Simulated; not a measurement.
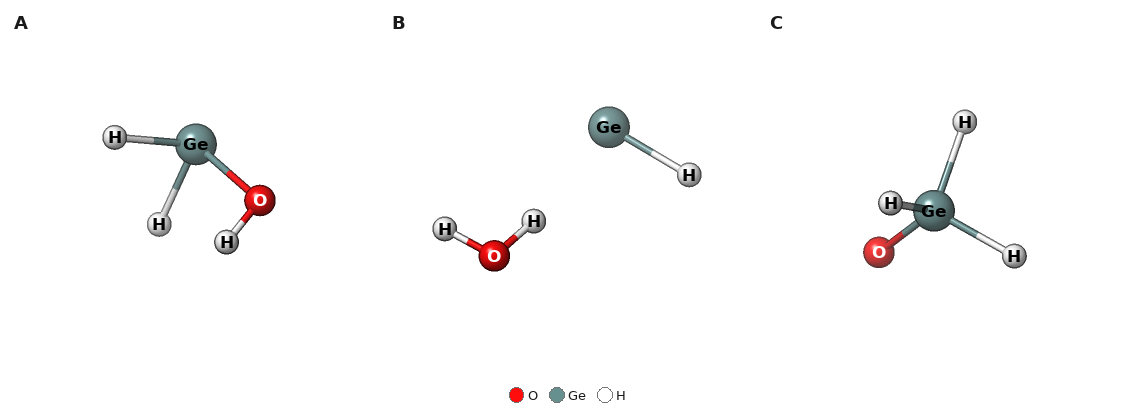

3 stationary structures of one formula. Charge −1, singlet. Geometries: PBE-D4/def2-SVPD. Electronic energies: PBE-D4/def2-SVPD, without zero-point energy. No frequency run is at hand to confirm each as a minimum.

Rank them by energy, lowest first.

A is lowest (Cs); C lies 33.4 kJ/mol above it (C3v), B lies 190.5 kJ/mol above it.

Cost: 3 timed runs behind this (inputs of 5 atoms) took 5.5 to 28 s of wall time each, on 2 threads of Arm Neoverse V2. The hosts were shared, and the program was a development build.
